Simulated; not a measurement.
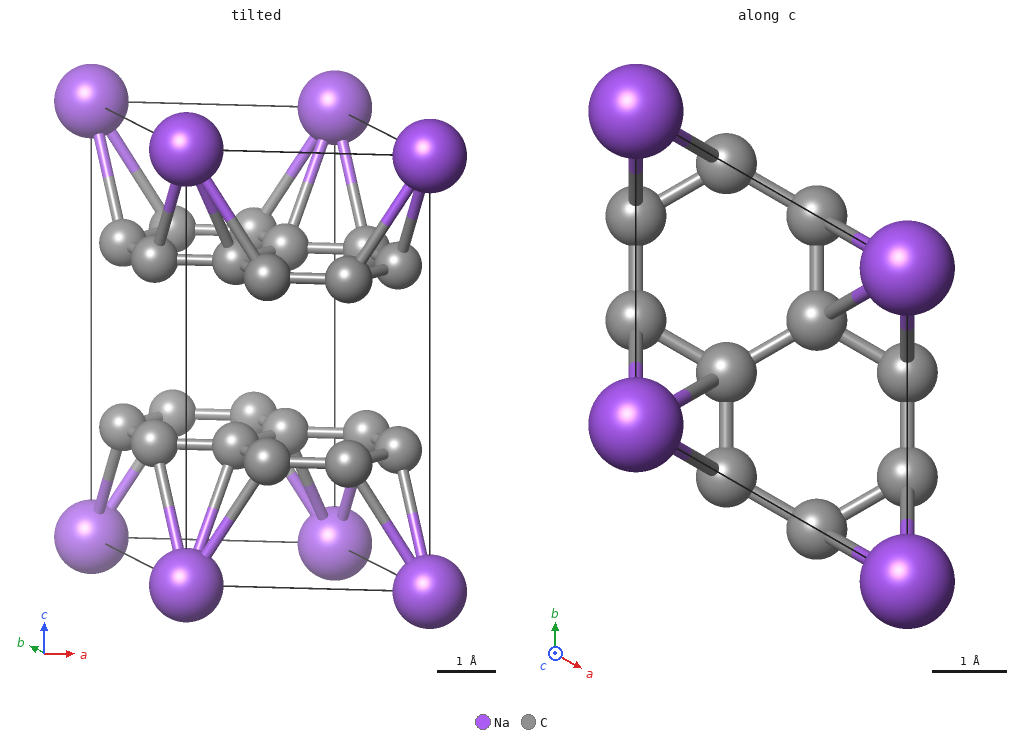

Ball-and-stick representation of a periodic structure, projected slightly off an axis and along the c axis. The conventional unit cell is outlined; an atom on or near a face, edge or corner is repeated at each equivalent position.

NaC$_{12}$, space group P6/mmm (No. 191), a = 4.292 Å, b = 4.292 Å, c = 7.801 Å, α = 90.00°, β = 90.00°, γ = 120.00°. Source of the structure: a structure type filled with these elements by a generator (whether the compound takes this form wasn't checked). Earlier steps of the study, as a rule a relaxation of our own, may have changed the cell and positions, so they can lie some per cent off the listed ones. It went into a calculation with the program.

This one geometry was computed with an electronic-structure code (DFT, plane waves, PAW) at three levels of theory: PBEsol, r2SCAN and PBE+D3(BJ).

> How does the band gap change with the level of theory?

All levels give a metal.

> Collect the results in a table.

| level | cutoff (eV) | k-mesh of the run's cell | gap (eV) | pressure (GPa) |
| --- | --- | --- | --- | --- |
| PBEsol | 420 | 12×12×6 | metal | -0.7 |
| r2SCAN | 500 | 12×12×6 | metal | -1.4 |
| PBE+D3(BJ) | 420 | 12×12×6 | metal | 0.0 |

Gaps are taken on the k-mesh, the band path or extra points of each run.

Wall times with 13 atoms in the input: PBEsol single point, 3.4 min; PBE+D3(BJ) single point, 3.4 min; r2SCAN single point, 6.6 min. They ran on one thread of Arm Neoverse N1. Launch command: `dft run input.yaml --threads 1 --pin off --max-ram 2560MiB --backend cpu --events-out ev --progress --plain --runs-dir out`. Each time covers all that its run computed. The hosts were shared, and the program was a development build.
